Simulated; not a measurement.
## LaBi (honeycomb monolayer): the gap up the ladder of methods

Wanted: a ladder of band gaps for LaBi (honeycomb monolayer), from density functionals to G0W0.

Calculated with an electronic-structure code; density functionals, hybrids and G0W0, plane waves, PAW.

## 1. The structure

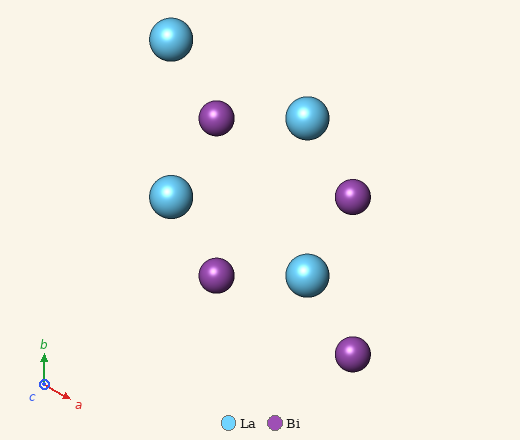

The starting structure, seen from above (lanthanum blue, bismuth purple). 2×2×1 cells are drawn.

The cell holds 2 atoms: 1 La and 1 Bi. Its edges and angles: a = 5.405 Å, b = 5.405 Å, c = 23.200 Å, α = 90.0°, β = 90.0°, γ = 120.0°. Vacuum lies along c.

The structure was relaxed with PBE. The runs that relaxed it are not among those shown. Spin-orbit coupling is left out unless a step names it. The default PAW set here is soft_2. Its files were made with PBE. The Coulomb interaction is cut off across the vacuum.

## 2. PBE on the 3×3×1 mesh

Levels along a band path and on the mesh show where this functional puts the band edges.

This step: DFT, PBE, plane waves, PAW.

File input.yaml:

```yaml
crystal:
  lattice:
    - [5.4052815204, 0.0, 0.0]
    - [-2.7026407602, 4.6811111113, 0.0]
    - [0.0, 0.0, 23.2]
  atoms:
    - { symbol: La, position: [0.3333333333, 0.6666666667, 0.4995783289] }
    - { symbol: Bi, position: [0.6666666667, 0.3333333333, 0.5004216711] }
  periodic: [true, true, false]
kpoints:
  mp_grid: { grid: [3, 3, 1] }
  band_path:
    path:
      - [0, 0, 0]
      - [0.5, 0, 0]
      - [0.3333333333333, 0.3333333333333, 0]
      - [0, 0, 0]
    npoints: 10
hamiltonian:
  xc: pbe
scf:
  occupations: { method: fermi_dirac, width: 0.02 }
  n_extra_bands: 4
output:
  eigenvalues: true
  forces: true
  stress: true
  write_density: true
  write_potential: true
  elf: true
  volumetric_format: npy
```

Launch:

```console
$ dft run input.yaml --threads 4 --pin off --max-ram 13824MiB --backend cpu --events-out ev --progress --plain --runs-dir out
```

Numbers of over 12 decimals in the logs are rounded to 6 here.

What it wrote:

```text
scf.n_extra_bands = 4 over 13 filled bands (N_el = 26.0): the run solves 17 bands
Engine: dft, aarch64-unknown-linux-gnu
Pseudopotentials: kind: paw
Pseudopotential: La, paw, valence charge 11, recommended cutoff 420 eV (normal), La.paw
Pseudopotential: Bi, paw, valence charge 15, recommended cutoff 420 eV (normal), Bi.paw
Functional definition: PBE
  parameter kappa = 0.804
  parameter beta = 0.066725
  exchange = pbe_x(kappa = kappa, mu = beta*pi^2/3)
  correlation = pbe_c(beta = beta)
Crystal: 2 atoms, lattice volume = 587.023 Å³
Basis set: ecut = 420 eV, 11447 PW (Γ), exchange–correlation on 80×80×320 points (8 copies of the dense FFT grid, shifted against one another)
Bands: 17, of which v1, the nominal top of the filled ones, is band 13 counted from 1 (12 counted from 0)
Symmetry: 6 space group operations
Space group: P3m1 (ITA 156), of the structure as read, at distance tolerance 8.4e-5 Å
k-points: 3 of 9 (time reversal used)
Non-local potential: La, projectors of the file, l = 0: 3, l = 1: 2, l = 2: 2, l = 3: 3
Non-local potential: Bi, projectors of the file, l = 0: 2, l = 1: 2, l = 2: 2, l = 3: 2
PAW form: soft (Blöchl's): semilocal exchange-correlation on the pseudo side does not see the compensation charge
PAW one-centre angular grid: La, 590 points (default); XC on 64 Gauss nodes
PAW one-centre angular grid: Bi, 590 points (default); XC on 64 Gauss nodes
Initial density: superposition of atomic densities (neutral atoms: chi_scale 0, normalization atom), corrected by the library's trained network
Initial wavefunctions: pseudopotential atomic-orbital guess
Functional: x = pbe(κ = 0.804, μ = 0.219515), c = pbe(β = 0.066725)
SCF iter   1: F=—  HF=-18646.607762 eV  |F-HF|=—  |Δ(HF+E_count)|=         —  Δρ=1.25e-3  dr2=1.68e-2  ethr=1.77e-3  ⟨swp⟩=7.7  Hψ=306  notcnv=0
preconditioner: auto → Resta (q_TF=auto, 1.623 Å⁻¹)  ε∞=3.5  [insulator: Δε(μ)=1.329 eV  Ē_g=2.362 eV  σ=0.020 eV  W_gap=1.00  n_scr=52 (ndim 8)  ℏωp=3.8 eV  f_vac=0.768  D(μ)=0.00/eV (n_scr^D=0)  ε∞_Penn≈3.5  vacuum switching on, ρ_ref=4.0e-4 e/Å³]
SCF iter   2: F=—  HF=-18646.608432 eV  |F-HF|=—  |Δ(HF+E_count)|=   6.70e-4  Δρ=6.03e-4  dr2=3.38e-3  ethr=6.48e-5  ⟨swp⟩=5.0  Hψ=161  notcnv=0
SCF iter   3: F=—  HF=-18646.609261 eV  |F-HF|=—  |Δ(HF+E_count)|=   8.29e-4  Δρ=2.91e-4  dr2=1.18e-3  ethr=1.30e-5  ⟨swp⟩=4.0  Hψ=97  notcnv=0
SCF iter   4: F=—  HF=-18646.610138 eV  |F-HF|=—  |Δ(HF+E_count)|=   8.77e-4  Δρ=6.36e-5  dr2=6.84e-5  ethr=4.55e-6  ⟨swp⟩=3.7  Hψ=96  notcnv=0
SCF iter   5: F=—  HF=-18646.610216 eV  |F-HF|=—  |Δ(HF+E_count)|=   7.83e-5  Δρ=2.29e-5  dr2=7.30e-6  ethr=2.63e-7  ⟨swp⟩=3.3  Hψ=102  notcnv=0
SCF iter   6: F=—  HF=-18646.610210 eV  |F-HF|=—  |Δ(HF+E_count)|=   6.13e-6  Δρ=8.38e-6  dr2=8.72e-7  ethr=2.81e-8  ⟨swp⟩=2.7  Hψ=92  notcnv=0
SCF iter   7: F=—  HF=-18646.610210 eV  |F-HF|=—  |Δ(HF+E_count)|=   2.20e-7  Δρ=2.69e-6  dr2=2.25e-7  ethr=3.35e-9  ⟨swp⟩=3.3  Hψ=112  notcnv=0
SCF iter   8: F=-18646.610210 eV  HF=-18646.610210 eV  |F-HF|=7.75e-9  |Δ(HF+E_count)|=   3.30e-8  Δρ=1.17e-6  dr2=1.69e-8  ethr=3.85e-10  ⟨swp⟩=18.3  Hψ=567  notcnv=0
SCF 1 converged in 8 iterations: F = -18646.610210 eV  dr2 = 1.69e-8
[...]
NSCF: frozen V_eff on 31 k-points
WARN: The output density's exchange-correlation potential varies sharply where the density is thin. Do not read a vacuum level from v_tot or v_xc, or from such a field of the output density. On a cell that repeats whose density bears no net charge and no dipole along the vacuum's axis use v_es (v_loc + v_h of the components); under efield.dipole_correction with no amplitude use v_es + v_field, which holds any externa [...]
SCF converged after 8 iterations
Free energy (F): -18646.610210 eV
Harris-Foulkes:  -18646.610210 eV  (|F-HF|=7.75e-9)
Internal energy: -18646.610210 eV  (E = F + TS)
E sigma→0 (E₀):  -18646.610210 eV
Fermi energy:    -3.373655 eV
--- Per-component energies (eV) ---
  E_band       = -500.887607
  E_kinetic    = 493.373892
  E_local      = -14621.494424  (includes V_loc(G=0)·N_el)
  E_nonlocal   = 654.243576
  E_hartree    = 6806.089959
  E_xc         = -287.585425
  E_vxc        = -287.924579  (∫ρ·V_xc dr)
  E_paw        = -16081.284489  (= ΣΔE_a)
  E_vpaw       = -351.255147  (= ΣTr[D̂ρ^β])
  E_aug_tail   = -0.000436  (compensation charges beyond the density's cutoff)
  E_ewald      = 4390.047138
  E_smearing   = -0.000000  (= −TS)
  E_closure    = -0.000000  (closes the sum)
  Σ components = -18646.610210   (vs F -18646.610210, Δ=0.00e0)
--- Forces (eV/Å), atoms counted from 1 ---
  atom   1  La     0.00000000    -0.00000000     0.00064141
  atom   2  Bi     0.00000000     0.00000000    -0.00059564
  max |Σ_I F_I| component: 4.58e-5 eV/Å
--- 2D stress c σ (N/m, compression-positive) ---
       -0.071053       0.000000       0.000000
        0.000000      -0.071053       0.000000
        0.000000       0.000000       0.000000
  P = ½ c Tr σ = -0.0711 N/m
--- Band table (eV) ---
  k-point 0: bands = [... 9 lower, -13.1876, -4.9738, -4.9738, -4.1501, -2.7386, -2.3094, -2.3094, -2.3023]
  k-point 1: bands = [... 9 lower, -12.9139, -5.1931, -4.3878, -4.3181, -2.3642, -2.3494, -2.3272, -2.3042]
  k-point 2: bands = [... 9 lower, -12.7728, -5.0063, -4.4442, -4.0226, -2.4400, -2.4206, -2.3429, -2.3245]
```

Wall time 5.2 s (4 threads of Arm Neoverse V1, shared host); peak memory 0.75 GiB; 18 s of CPU time.

Reading the cycles: dr2 is the Hartree energy of the density residual (eV), the measure of convergence; HF is the Harris–Foulkes estimate of the energy, which meets the free energy F at convergence.

This step gave:

* filled bands: 13
* gap: 1.267 eV
* valence top at: k = (0.433, 0.133, 0.000)
* conduction bottom at: Γ
* least direct gap: 1.411 eV
* cell height: 23.2 Å
* thickness between outer atoms: 0.01957 Å
* ionisation potential (top face): 4.034 eV
* electron affinity (top face): 2.767 eV

Over mesh and path the gap is 1.267 eV, from k = (0.433, 0.133, 0.000) to k = Γ. The least direct gap found is 1.411 eV, at k = Γ. On the 3×3×1 mesh alone the same run gives 1.284 eV, so that mesh misses an edge of PBE: 1.284 − 1.267 = +0.017 eV. The program's warnings for this run: xc potential rough in thin density.

## 3. PBE+SOC on the 6×6×1 mesh

This run has two-component orbitals with spin-orbit coupling.

This step: DFT, PBE with spin-orbit coupling, plane waves, PAW.

input.yaml, the sections that differ from step 2:

```yaml
kpoints:
  mp_grid: { grid: [6, 6, 1] }
  band_path:
    path:
      - [0, 0, 0]
      - [0.5, 0, 0]
      - [0.3333333333333, 0.3333333333333, 0]
      - [0, 0, 0]
    npoints: 10
scf:
  occupations: { method: fermi_dirac, width: 0.02 }
  n_extra_bands: 8
magnetization:
  noncollinear: true
  spin_orbit: true
output:
  eigenvalues: true
  forces: true
  stress: true
# crystal, hamiltonian: as in step 2
```

What it wrote:

```text
[...]
non-collinear run that drives no moment, with spin-orbit: no starting moment large enough to seed its density (crystal.atoms[].spin), no starting occupations that ask for one, no magnetisation constraint and no magnetic field, so the semilocal B_xc is pinned to zero
Crystal: 2 atoms, lattice volume = 587.023 Å³
Basis set: ecut = 420 eV, 11447 PW (Γ), exchange–correlation on 80×80×320 points (8 copies of the dense FFT grid, shifted against one another)
Bands: 34, of which v1, the nominal top of the filled ones, is band 26 counted from 1 (25 counted from 0)
Symmetry: 6 space group operations + 6 with time reversal
[...]
k-points: 7 of 36 (time reversal used)
Projection manifold: j_resolved (fully-relativistic pseudo-atomic orbitals)
[...]
Internal energy: -18693.759552 eV  (E = F + TS)
E sigma→0 (E₀):  -18693.759552 eV
Fermi energy:    -3.230025 eV
[...]
--- Forces (eV/Å), atoms counted from 1 ---
  atom   1  La     0.00000000     0.00000000     0.00114783
  atom   2  Bi     0.00000000     0.00000000    -0.00115072
  max |Σ_I F_I| component: 2.89e-6 eV/Å
--- 2D stress c σ (N/m, compression-positive) ---
       -0.051240       0.000000       0.000000
        0.000000      -0.051240       0.000000
        0.000000       0.000000       0.000000
  P = ½ c Tr σ = -0.0512 N/m
--- Band table (eV; the first three rows and the last of 7) ---
  k-point 0: bands = [... 22 lower, -4.6201, -4.6201, -3.9841, -3.9841, -2.7279, -2.7279, -2.3736, -2.3736, ... 4 higher]
  k-point 1: bands = [... 22 lower, -4.5931, -4.5910, -4.0559, -4.0522, -2.5810, -2.5794, -2.3897, -2.3895, ... 4 higher]
  k-point 2: bands = [... 22 lower, -4.4517, -4.4460, -4.0108, -4.0104, -2.4071, -2.4058, -2.3713, -2.3701, ... 4 higher]
  k-point 6: bands = [... 22 lower, -4.6094, -4.2375, -3.8995, -3.7351, -2.4760, -2.4473, -2.4099, -2.4065, ... 4 higher]
[key lines of the parts left out:]
SCF converged after 10 iterations
Magnetization: |M| = 0.0000 μB,  M = (+0.0000, +0.0000, +0.0000) μB
Free energy (F): -18693.759552 eV
```

Elapsed: 40 s, on 4 threads; peak memory 2.2 GiB; 2.6 min of CPU time.

This step gave:

| Quantity | Value |
| --- | --- |
| filled bands | 26 |
| gap | 1.007 eV |
| valence top at | K |
| conduction bottom at | Γ |
| least direct gap | 1.256 eV |
| cell height | 23.2 Å |
| thickness between outer atoms | 0.01957 Å |
| ionisation potential (top face) | 3.762 eV |
| electron affinity (top face) | 2.755 eV |

Over mesh and path the gap is 1.007 eV, from k = (0.333, 0.333, 0.000) to k = Γ. The least direct gap found is 1.256 eV, at k = Γ. PBE+SOC against PBE: 1.007 − 1.267 = −0.260 eV. The runs also differ in mesh (3×3×1 and 6×6×1), and the valence top lies at another k point, so how much of this comes from spin-orbit coupling alone is not known.

## 4. HSE06 on the 3×3×1 mesh

HSE06 mixes in a quarter of exact exchange at short range.

This step: DFT, HSE06, plane waves, PAW.

File input.yaml:

```yaml
crystal:
  lattice:
    - [5.4052815204, 0.0, 0.0]
    - [-2.7026407602, 4.6811111113, 0.0]
    - [0.0, 0.0, 23.2]
  atoms:
    - { symbol: La, position: [0.3333333333, 0.6666666667, 0.4995783289] }
    - { symbol: Bi, position: [0.6666666667, 0.3333333333, 0.5004216711] }
  periodic: [true, true, false]
kpoints:
  mp_grid: { grid: [3, 3, 1] }
  band_path:
    path:
      - [0.0, 0.0, 0.0]
      - [0.5, 0.0, 0.0]
      - [0.3333333333, 0.3333333333, 0.0]
      - [0.4333333333, 0.1333333333, 0.0]
    npoints: 1
hamiltonian:
  xc: hse06
scf:
  occupations: { method: fixed }
  n_extra_bands: 4
  convergence: { dr2_threshold: 1.0e-10 }
output:
  eigenvalues: true
```

What it wrote:

```text
[...]
davidson cushion auto → on  (no smearing: the cushion is to keep the highest requested band from converging to the state above it; pin scf.eigensolver.cushion to override)
Crystal: 2 atoms, lattice volume = 587.023 Å³
Basis set: ecut = 420 eV, 11447 PW (Γ)
Bands: 17, of which v1, the nominal top of the filled ones, is band 13 counted from 1 (12 counted from 0)
Symmetry: 6 space group operations
[...]
k-points: 3 of 9 (time reversal used)
[...]
Internal energy: -18655.115290 eV  (E = F + TS)
E sigma→0 (E₀):  -18655.115290 eV
Fermi energy:    -4.488668 eV
[...]
--- Band table (eV) ---
  k-point 0: bands = [... 9 lower, -14.3529, -5.5409, -5.5409, -4.4887, -2.5058, -1.6163, -1.6163, -1.2334]
  k-point 1: bands = [... 9 lower, -14.0352, -5.7497, -4.7918, -4.7433, -2.0481, -1.7771, -1.1953, -1.1735]
  k-point 2: bands = [... 9 lower, -13.8720, -5.5195, -4.8069, -4.4933, -2.3623, -2.2853, -1.8086, -0.6410]
  the weakly bound empty levels are not read free of the cell's end (exact_exchange)
[key lines of the parts left out:]
Free energy (F): -18655.115290 eV
```

Elapsed: 61 s, on 4 threads; peak memory 1.4 GiB.

Numbers from this step:

| Property | Result |
| --- | --- |
| gap | 1.934 eV |
| valence top at | M |
| conduction bottom at | Γ |
| least direct gap | 1.983 eV |
| ionisation potential (top face) | 4.470 eV |
| electron affinity (top face) | 2.536 eV |
| exact-exchange fraction | 0.25 |

Over mesh and listed points the gap is 1.934 eV, from k = (0.500, 0.000, 0.000) to k = Γ. The least direct gap found is 1.983 eV, at k = Γ. On the 3×3×1 mesh alone the same run gives 1.983 eV, so that mesh misses an edge of HSE06: 1.983 − 1.934 = +0.049 eV. HSE06 against PBE: 1.934 − 1.267 = +0.667 eV. Mesh, set of files and cutoff are the same, but the valence top lies at another k point, so this need not be the shift of one pair of states.

## 5. PBE0 on the 3×3×1 mesh

PBE0 mixes in a quarter of exact exchange at all distances.

This step: DFT, PBE0, plane waves, PAW.

Edit input.yaml of step 4 so:

```diff
@@ -19,3 +19,3 @@
 hamiltonian:
-  xc: hse06
+  xc: pbe0
 scf:
@@ -23,3 +23,2 @@
   n_extra_bands: 4
-  convergence: { dr2_threshold: 1.0e-10 }
 output:
```

What it wrote:

```text
[...]
Crystal: 2 atoms, lattice volume = 587.023 Å³
Basis set: ecut = 420 eV, 11447 PW (Γ)
Bands: 17, of which v1, the nominal top of the filled ones, is band 13 counted from 1 (12 counted from 0)
Symmetry: 6 space group operations
[...]
k-points: 3 of 9 (time reversal used)
[...]
SCF iter   1: F=—  HF=-18646.606304 eV  |F-HF|=—  |Δ(HF+E_count)|=         —  Δρ=1.32e-3  dr2=2.05e-2  ethr=1.77e-3  ⟨swp⟩=7.3  Hψ=255  notcnv=0
[...]
Internal energy: -18650.875786 eV  (E = F + TS)
E sigma→0 (E₀):  -18650.875786 eV
Fermi energy:    -4.846457 eV
[...]
--- Band table (eV) ---
  k-point 0: bands = [... 9 lower, -14.7633, -5.9299, -5.9299, -4.8465, -2.1746, -1.2643, -1.2643, -0.8935]
  k-point 1: bands = [... 9 lower, -14.4412, -6.1378, -5.1467, -5.1094, -1.6940, -1.4278, -0.8494, -0.8273]
  k-point 2: bands = [... 9 lower, -14.2753, -5.8790, -5.1744, -4.8553, -2.0513, -1.9568, -1.4444, -0.2708]
  the weakly bound empty levels are not read free of the cell's end (exact_exchange)
[key lines of the parts left out:]
Free energy (F): -18650.875786 eV
```

The job ended after 58 s (4 threads; peak memory 1.4 GiB; 3.4 min of CPU time).

Numbers from this step:

- gap: 2.583 eV
- valence top at: M
- conduction bottom at: Γ
- least direct gap: 2.672 eV
- ionisation potential (top face): 4.787 eV
- electron affinity (top face): 2.204 eV
- exact-exchange fraction: 0.25

Over mesh and listed points the gap is 2.583 eV, from k = (0.500, 0.000, 0.000) to k = Γ. The least direct gap found is 2.672 eV, at k = Γ. On the 3×3×1 mesh alone the same run gives 2.672 eV, so that mesh misses an edge of PBE0: 2.672 − 2.583 = +0.089 eV. PBE0 against HSE06: 2.583 − 1.934 = +0.649 eV, with the same mesh, files and cutoff, and both edges at the same k points.

## 6. G0W0@PBE, 3×3×1 mesh, 780 empty bands, screening to 70 eV

G0W0 replaces the xc potential by a self-energy built once from the orbitals of the start. Levels are corrected in the window of bands that the input names, at points of the mesh.

This step: G0W0 on PBE, plane waves, PAW.

File input.yaml:

```yaml
crystal:
  lattice:
    - [5.4052815204, 0.0, 0.0]
    - [-2.7026407602, 4.6811111113, 0.0]
    - [0.0, 0.0, 23.2]
  atoms:
    - { symbol: La, position: [0.3333333333, 0.6666666667, 0.4995783289] }
    - { symbol: Bi, position: [0.6666666667, 0.3333333333, 0.5004216711] }
  periodic: [true, true, false]
kpoints:
  mp_grid: { grid: [3, 3, 1] }
hamiltonian:
  xc: pbe
scf:
  occupations: { method: fixed }
  convergence: { dr2_threshold: 1.0e-10 }
gw:
  n_empty_bands: 780
  ecut_chi: 70.0
  qp_bands: [v2, c2]
  qp_kpoints: band_edges
  screening: { model: contour_deformation }
```

What it wrote:

```text
[...]
Crystal: 2 atoms, lattice volume = 587.023 Å³
Basis set: ecut = 420 eV, 11447 PW (Γ)
Bands: 17, of which v1, the nominal top of the filled ones, is band 13 counted from 1 (12 counted from 0)
Symmetry: 6 space group operations
[...]
k-points: 3 of 9 (time reversal used)
[...]
1    15     -2.3492   -19.5998   -11.6714   -33.0567  0.4988     0.3853    -0.5638  root ?
     2    12     -4.4441   -12.1120     0.7033   -10.7188  0.6886    -5.1606    -5.1339  root
     2    13     -4.0225   -13.5748     0.8830   -12.0239  0.7085    -4.7120    -4.6905  root
     2    14     -2.4400    -7.8531    -3.9457   -12.5263  0.6766    -1.6773    -1.7125  root
     2    15     -2.4205    -7.9805    -4.1225   -12.8760  0.6706    -1.6049    -1.6475  root
[key lines of the parts left out:]
SCF converged after 10 iterations
Free energy (F): -18646.610167 eV
Fermi energy:    -4.022483 eV
```

The job ended after 5 min (4 threads; peak memory 8.5 GiB; 19 min of CPU time).

Numbers from this step:

* bands summed: 793
* plane waves in the screening matrix: 799
* G0W0 gap over the corrected points: 2.703 eV
* k of the valence top: 0.3333, 0.3333, 0
* k of the conduction bottom: 0, 0, 0
* starting gap on the mesh: 1.284 eV
* Z at the valence top: 0.7085
* Z at the conduction bottom: 0.6966
* least direct G0W0 gap over the corrected points: 2.853 eV

Over all 3 irreducible mesh points the G0W0 gap is 2.703 eV, from k = (0.333, 0.333, 0.000) to k = Γ. The PBE gap of this run on the mesh is 1.284 eV. The two states that bound the G0W0 gap lie that far apart at the start, so the correction of the gap is 2.703 − 1.284 = +1.419 eV. The program marks 3 of the 12 corrected levels as in doubt (Z under floor, energies apart, Σc rises), neither edge state among them.

[end of part 1 of 2]

[Paths, hosts, dates, memory and timing lines, banners, echoed tables and standing remarks are left out of the program output.]

[Logs are printed without paths, hosts, clocks, repeated set-up lines and the standing remarks that a program may print on its own settings, such as how far it seeks lower states.]

[Runs of the session that timed out or met a known fault of the program may be left out.]

[Cells called generated may have been cut or substituted from an entry of the Crystallography Open Database or the Materials Project.]

[Hosts, paths, dates, database ids (printed as entryN), source tags and the programs' standing remarks are cut or masked in the printed files.]
